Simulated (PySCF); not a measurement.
# HF/STO-3G run of CH6F2Si2 (SMILES C[SiH](F)[SiH2]F)

Aim: the energy change on altering one bond length of CH6F2Si2 at HF/STO-3G, from 2 runs. The job is set up through a Python script.

The results are computed with PySCF 2.14.0.

2 further runs of the same task are left out: 2 set aside as unsound or not needed.

## Step 1: The structure to begin with

CH6F2Si2 has 11 atoms, charge 0, and is taken as a singlet. SMILES: `C[SiH](F)[SiH2]F`. The shape is that of a PBE0-D4/def2-TZVP optimisation. This is one conformer, not always the lowest.

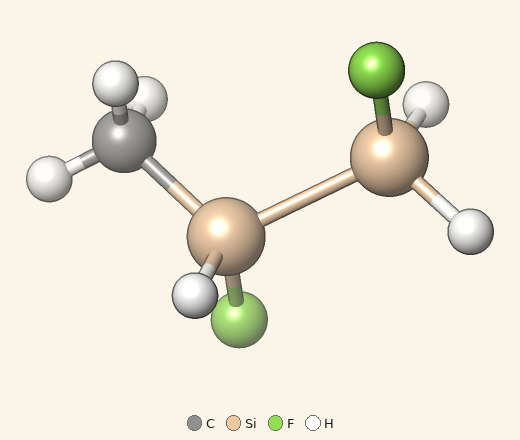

The structure, seen from a chosen angle (carbon grey, silicon light orange, fluorine green, hydrogen white).

## Step 2: A single-point energy at HF/STO-3G

File job.py:

```python
from pyscf import gto, scf

system = gto.M(
    atom='''
C     -1.172300    -0.839300     0.962300
Si     0.466800     0.003600     0.729000
F      1.654500    -1.044300     1.022200
Si     0.760000     0.771600    -1.478500
F     -0.457100     1.771400    -1.814600
H     -1.281100    -1.689700     0.285600
H     -1.285000    -1.195600     1.988900
H     -1.982400    -0.134000     0.754700
H      0.620900     1.121300     1.699400
H      2.029400     1.521500    -1.666500
H      0.711500    -0.343500    -2.462100
''',
    verbose=4,
    charge=0,
    max_memory=1860,
    basis='sto-3g',
)

calc0 = scf.RHF(system)
calc0.conv_tol = 1e-10
calc0.kernel()
if not calc0.converged:
    calc0 = calc0.newton().run(calc0.mo_coeff, calc0.mo_occ)

e_tot = calc0.e_tot
print('Final energy', e_tot)
```

The run is started by

```sh
OMP_NUM_THREADS=1 python job.py
```

The program printed:

```text
PySCF version 2.14.0

[... 63 lines left out ...]
converged SCF energy = -808.23960495736
Final energy -808.2396049573603
```

Run time: 1.1 s. Hardware: 1 thread of Intel Xeon Platinum 8259CL at 2.50GHz (Skylake/Cascade Lake), shared host; peak memory 0.1 GiB.

## Step 3: The distorted shape

File input.py:

```python
from pyscf import gto, scf

mol = gto.M(
    atom='''
C     -2.187795    -1.439205     1.112696
Si    -0.548695    -0.596305     0.879396
F      0.639005    -1.644205     1.172596
Si    -0.255495     0.171695    -1.328104
F     -1.472595     1.171495    -1.664204
H     -2.296595    -2.289605     0.435996
H     -2.300495    -1.795505     2.139296
H     -2.997895    -0.733905     0.905096
H     -0.394595     0.521395     1.849796
H      2.029400     1.521500    -1.666500
H     -0.303995    -0.943405    -2.311704
''',
    verbose=3,
    basis='sto-3g',
    max_memory=1860,
    charge=0,
)

mf = scf.RHF(mol)
mf.conv_tol = 1e-10
mf.kernel()
if not mf.converged:
    mf = mf.newton().run(mf.mo_coeff, mf.mo_occ)

e_final = mf.e_tot
print('E = %.10f Eh' % e_final)
```

The run is started by

```sh
OMP_NUM_THREADS=1 python input.py
```

The program printed:

```text
converged SCF energy = -807.998008028991
E = -807.9980080290 Eh
```

Wall time 0.99 s (1 thread of Intel Xeon Platinum 8259CL at 2.50GHz (Skylake/Cascade Lake), shared host); peak memory 0.1 GiB.

## Step 4: What came out

Level: HF/STO-3G.

| quantity | value |
| --- | --- |
| first shape: total energy | -808.23960 Eh |
| first shape: dipole moment | 0.29 D |
| first shape: HOMO energy | -8.02 eV |
| first shape: LUMO energy | 10.26 eV |
| first shape: HOMO–LUMO gap | 18.28 eV |
| distorted shape: total energy | -807.99801 Eh |
| distorted shape: dipole moment | 2.02 D |
| distorted shape: HOMO energy | -5.34 eV |
| distorted shape: LUMO energy | 3.80 eV |
| distorted shape: HOMO–LUMO gap | 9.14 eV |
| energy change with the Si4–H10 bond stretched from 1.486 to 2.675 Å | 6.574 eV |

One bond (distorted shape) is far stretched, which a spin-restricted single reference describes badly; a broken-symmetry solution may lie lower. With the Si4–H10 bond stretched from 1.486 to 2.675 Å the energy rises by 6.57 eV (634 kJ/mol). The first shape isn't relaxed at this level, so the change isn't measured from a minimum. A restricted reference can't describe the breaking bond well at this length. The minimal basis adds a large error of its own. Mulliken charges (distorted shape) run from -0.38 on C1 to +0.75 on Si2.
